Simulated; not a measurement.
A series of calculations on Si$_{2}$H$_{8}$SO

## 1. Relaxation

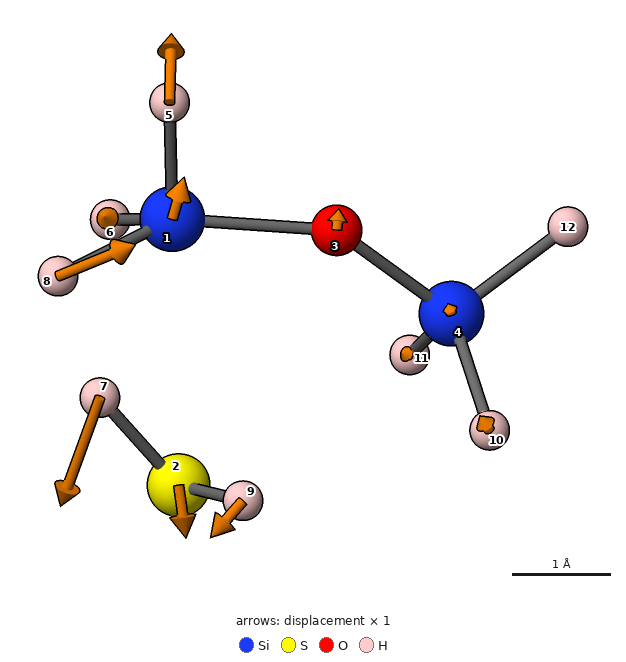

This is a relaxation of Si2H8SO (started from a transition state, displaced along its imaginary mode). The starting structure is drawn; orange arrows show the displacements, at their true length. The two geometries are superimposed by the best rigid fit.

The picture is a ball-and-stick view, seen at a tilt.

Theory: RKS PBE0-D4/def2-TZVP.

Input
```yaml
crystal:
  periodic: [false, false, false]
  atoms:
    - {symbol: Si, position_ang: [0.282477, 0.973715, 1.010247]}
    - {symbol: S, position_ang: [0.592768, -1.728074, 0.845871]}
    - {symbol: O, position_ang: [-0.190169, 0.856294, -0.605588]}
    - {symbol: Si, position_ang: [-1.068191, -0.105583, -1.615544]}
    - {symbol: H, position_ang: [0.917481, 2.292463, 0.902855]}
    - {symbol: H, position_ang: [-0.840066, 0.737323, 1.922510]}
    - {symbol: H, position_ang: [1.273760, -0.739423, 1.521916]}
    - {symbol: H, position_ang: [1.432724, 0.527194, 1.936417]}
    - {symbol: H, position_ang: [1.591378, -1.679673, -0.063714]}
    - {symbol: H, position_ang: [-0.183815, -1.138683, -2.232985]}
    - {symbol: H, position_ang: [-2.204015, -0.756264, -0.917493]}
    - {symbol: H, position_ang: [-1.604433, 0.760612, -2.704591]}
basis:
  gaussian: {orbitals: def2-TZVP}
hamiltonian: {xc: pbe0, dispersion: d4}
relax: {f_tol: 0.005, max_steps: 200}
```

Run as
```bash
dft run in.yaml --threads 4 --pin off --events-out ev --progress --plain --max-ram 9574MiB
```

**Atoms of which element are displaced furthest, and by how much?**

Hydrogen: up to 1.33 Å, against 0.57 Å for sulfur.

**What did the optimiser do to the structure, and how much energy did it gain?**

The atom that moves furthest after the best rigid fit is H7 (1.33 Å). Largest moves by element: H 1.33 Å, S 0.57 Å, Si 0.47 Å, O 0.23 Å. Some distances before and after: Si1–H7 2.044 → 3.623 Å, Si1–S2 2.725 → 3.730 Å, Si1–H8 1.543 → 1.486 Å, Si1–O3 1.688 → 1.631 Å. Among the angles between lasting bonds that change: O3–Si1–H8 139.8° → 110.6°, H5–Si1–H8 88.9° → 108.8°, H5–Si1–H6 121.5° → 109.2°. After 23 accepted moves (24 points after the start) the energy has fallen by 134.1 kJ/mol. The largest force component goes from 1.1 to 0.0015 eV/Å. The line search rejected the trial step at point 7 of the run, counted from 0.

## 2. Relaxation

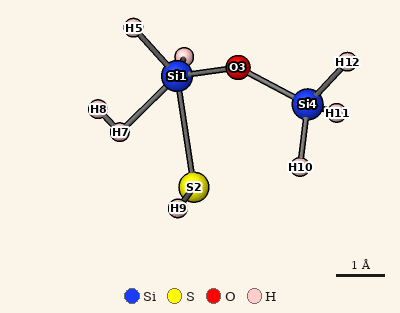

Si2H8SO (started from a transition state, displaced along its imaginary mode), before the relaxation. A ball-and-stick model, seen at a tilt.

The calculation used RKS PBE0-D4/def2-TZVP.

Input file:
```yaml
crystal:
  periodic: [false, false, false]
  atoms:
    - {symbol: Si, position_ang: [0.265759, 0.748972, 0.825579]}
    - {symbol: S, position_ang: [0.524508, -1.647563, 0.780967]}
    - {symbol: O, position_ang: [-0.305677, 0.900927, -0.658825]}
    - {symbol: Si, position_ang: [-1.115857, -0.105527, -1.689927]}
    - {symbol: H, position_ang: [0.974150, 2.081356, 0.936807]}
    - {symbol: H, position_ang: [-0.736464, 0.678007, 1.940409]}
    - {symbol: H, position_ang: [1.306405, -0.248494, 1.865316]}
    - {symbol: H, position_ang: [1.586770, 0.350910, 2.044244]}
    - {symbol: H, position_ang: [1.572681, -1.640516, -0.051713]}
    - {symbol: H, position_ang: [-0.198681, -1.106817, -2.266221]}
    - {symbol: H, position_ang: [-2.227811, -0.789179, -0.982388]}
    - {symbol: H, position_ang: [-1.645881, 0.777823, -2.744349]}
basis:
  gaussian: {orbitals: def2-TZVP}
hamiltonian: {xc: pbe0, dispersion: d4}
relax: {f_tol: 0.005, max_steps: 200}
```

Launched with:
```bash
dft run in.yaml --threads 4 --pin off --events-out ev --progress --plain --max-ram 9574MiB
```

Where does the relaxation end?

Answer. H8 moves most after the best rigid fit: 1.75 Å. Largest moves by element: H 1.75 Å, Si 0.53 Å, O 0.43 Å, S 0.34 Å. Among the contacts that change: Si1–H8 1.841 → 3.691 Å, Si1–H7 1.777 → 3.348 Å, S2–H7 1.935 → 3.288 Å, S2–Si4 3.343 → 3.915 Å. Bonds break, among them: Si1–H7 (1.78 → 3.35 Å). Among the angles between lasting bonds that change: S2–Si1–H5 145.7° → 110.5°, S2–Si1–O3 96.6° → 112.6°, S2–Si1–H6 92.2° → 104.2°. The energy falls by 208.8 kJ/mol in 27 geometry steps. Largest force component: 4.1 eV/Å at the start, 0.0039 eV/Å at the end. The forces were under the threshold at step 15 (counted from 0), but the run went on from there.

Step by step:

| step | E − E(0), kJ/mol | largest force component, eV/Å |
| --- | --- | --- |
| 0 | 0.00 | 4.0744 |
| 1 | -67.14 | 0.7674 |
| 2 | -110.89 | 1.0484 |
| 3 | -150.90 | 0.7454 |
| 4 | -177.03 | 0.4300 |
| 5 | -191.60 | 0.4235 |
| 6 | -200.26 | 0.1926 |
| 7 | -204.48 | 0.1541 |
| 8 | -206.66 | 0.1804 |
| 9 | -208.11 | 0.0649 |
| 10 | -208.35 | 0.1345 |
| 11 | -208.54 | 0.0807 |
| 12 | -208.61 | 0.0483 |
| 13 | -208.65 | 0.0341 |
| 14 | -208.68 | 0.0063 |
| 15 | -208.69 | 0.0043 |
| 16 | -208.71 | 0.0176 |
| 17 | -208.71 | 0.0191 |
| 18 | -208.72 | 0.0274 |
| 19 | -208.73 | 0.0212 |
| 20 | -208.74 | 0.0112 |
| 21 | -208.74 | 0.0127 |
| 22 | -208.75 | 0.0129 |
| 23 | -208.75 | 0.0081 |
| 24 | -208.75 | 0.0042 |
| 25 | -208.75 | 0.0054 |
| 26 | -208.75 | 0.0108 |
| 27 | -208.75 | 0.0039 |

Final geometry:

```xyz
12

Si    0.2003    0.4433    0.4798
S     0.8433   -1.5795    0.6988
O    -0.5658    0.7068   -0.9356
Si   -1.4993   -0.0625   -2.0469
H     1.3570    1.3637    0.5291
H    -0.7244    0.6558    1.6171
H     1.9481    0.0822    3.3124
H     1.9533    0.7105    3.7165
H     1.8272   -1.4763   -0.2110
H    -0.6875   -1.0516   -2.8001
H    -2.6308   -0.7593   -1.3828
H    -2.0215    0.9667   -2.9773
```

After the run, drawn alike:

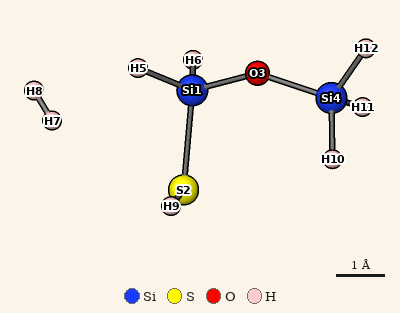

## 3. Reaction

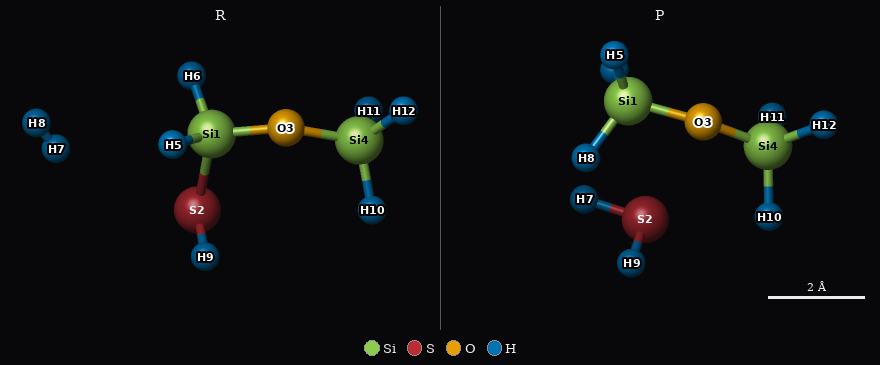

Reactant (R) and product (P) of one elementary step of Si$_{2}$H$_{8}$SO. The picture is a ball-and-stick view, seen at a tilt.

Stationary points at PBE0-D4/def2-TZVP, single-point energies with CCSD(T)/CBS, CAM-B3LYP-D4, r2SCAN-D4, wB97X-V, B2PLYP, RPA@PBE (def2-TZVPP where no basis is named). The energies are electronic, without zero-point or thermal terms, and both ends are the minima reached downhill from the saddle, with any fragments still in contact. CCSD(T)/CBS stands for a frozen-core estimate: MP2 correlation extrapolated from def2-TZVPP and def2-QZVPP, CCSD(T) minus MP2 from the smaller set.

R:
```xyz
12

Si    0.2004    0.4414    0.4814
S     0.8431   -1.5823    0.6926
O    -0.5658    0.7105   -0.9328
Si   -1.4996   -0.0544   -2.0469
H     1.3574    1.3614    0.5341
H    -0.7240    0.6497    1.6198
H     1.9487    0.0692    3.3124
H     1.9540    0.6959    3.7188
H     1.8269   -1.4758   -0.2169
H    -0.6881   -1.0407   -2.8040
H    -2.6311   -0.7536   -1.3852
H    -2.0219    0.9785   -2.9733
```

P:
```xyz
12

Si    0.3001    1.4357    0.8682
S     0.5713   -2.2840    0.7865
O    -0.2508    1.0736   -0.6241
Si   -1.0226    0.0027   -1.5866
H     0.2896    2.9135    1.0099
H    -0.5648    0.8377    1.9189
H     0.9818   -1.9331    2.0148
H     1.6929    0.9481    1.0451
H     1.7837   -2.0623    0.2567
H    -0.0617   -0.9846   -2.1435
H    -2.0891   -0.7113   -0.8392
H    -1.6306    0.7638   -2.7070
```

What is the transition state like, and how high is the barrier?

Answer. Counted by bonded pieces, R holds H₂ + Si₂H₆SO and P holds H₂S + Si₂H₆O. From R over the saddle to P, bonds form: Si1–H8 (3.69 → 1.69 → 1.49 Å), S2–H7 (3.29 → 1.65 → 1.34 Å). Bonds break: Si1–S2 (2.13 → 2.57 → 3.73 Å), H7–H8 (0.75 → 1.00 → 3.12 Å). The saddle has one imaginary mode, 1127i cm⁻¹. With CCSD(T)/CBS the barrier is 57.2 kcal/mol from R and 47.1 kcal/mol from P, and P lies 10.2 kcal/mol above R.

```tsv
level	barrier from R (kcal/mol)	barrier from P (kcal/mol)	P less R (kcal/mol)
CCSD(T)/CBS	57.2	47.1	10.2
CAM-B3LYP-D4	56.9	48.8	8.1
r2SCAN-D4	50.4	39.3	11.1
wB97X-V	57.5	48.4	9.1
B2PLYP	57.3	47.7	9.6
RPA@PBE	57.6	49.5	8.1
```

Against CCSD(T)/CBS, B2PLYP comes closest on the barrier from R (+0.1 kcal/mol) and r2SCAN-D4 misses most (−6.8 kcal/mol).

Saddle geometry:

```xyz
12

Si    0.2741    0.8613    0.9179
S     0.5586   -1.6878    0.8134
O    -0.2479    0.8786   -0.6322
Si   -1.0920   -0.1056   -1.6527
H     0.9458    2.1869    0.9198
H    -0.7883    0.7077    1.9315
H     1.2901   -0.4940    1.6936
H     1.5097    0.4391    1.9903
H     1.5820   -1.6601   -0.0577
H    -0.1912   -1.1227   -2.2496
H    -2.2159   -0.7727   -0.9499
H    -1.6252    0.7692   -2.7245
```

The saddle point in the same view, with dashed sticks for the bonds that form or break:

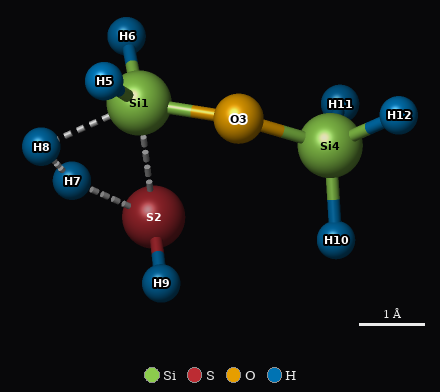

Limits of the set-up: the start holds two separate molecules, 3.1 Å apart at their closest, whose relative position is a soft coordinate.

Run times: 20 of the runs behind this (inputs of 12 atoms) took 3 s to 2.2 min of wall time each (median 5 s), on 4 threads of Arm Neoverse V2. Of these: CAM-B3LYP-D4/def2-TZVPP (3 runs), 3 to 3.3 s each; r2SCAN-D4/def2-TZVPP (3 runs), 3.9 to 4.5 s each; wB97X-V/def2-TZVPP (3 runs), 7.5 to 8 s each; PBE0-D4/def2-TZVP (2 runs), 81 to 91 s each; PBE0-D4/def2-TZVP vibrational analysis (3 runs), 2.1 to 2.2 min each. The times give a sense of scale, and aren't a controlled comparison. The hosts were shared with other jobs. The program was a development build.
